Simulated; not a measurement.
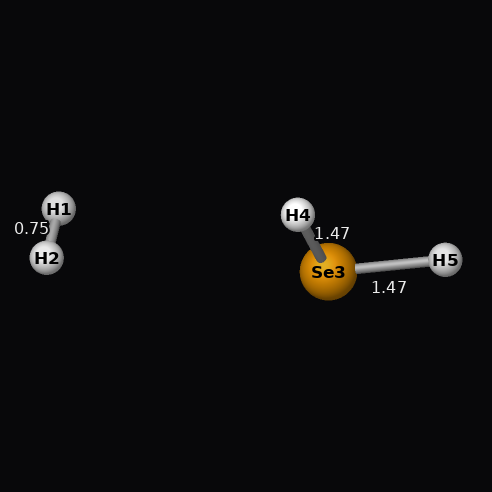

Bond lengths are marked in Å; every bond is drawn as one stick. The computed structure is the end point of a PBE0-D4/def2-TZVP optimisation. No frequency run is at hand to confirm it as a minimum.

> Assign a bond order to each marked bond.

H1–H2 single; Se3–H4 single; Se3–H5 single.

> Give the structure as SMILES.

[H][H].[SeH2]

Cost: the PBE0-D4/def2-TZVP relaxation behind this (5 atoms in its input) needed 5.5 s on 2 threads (processor not recorded). The program was a development build.
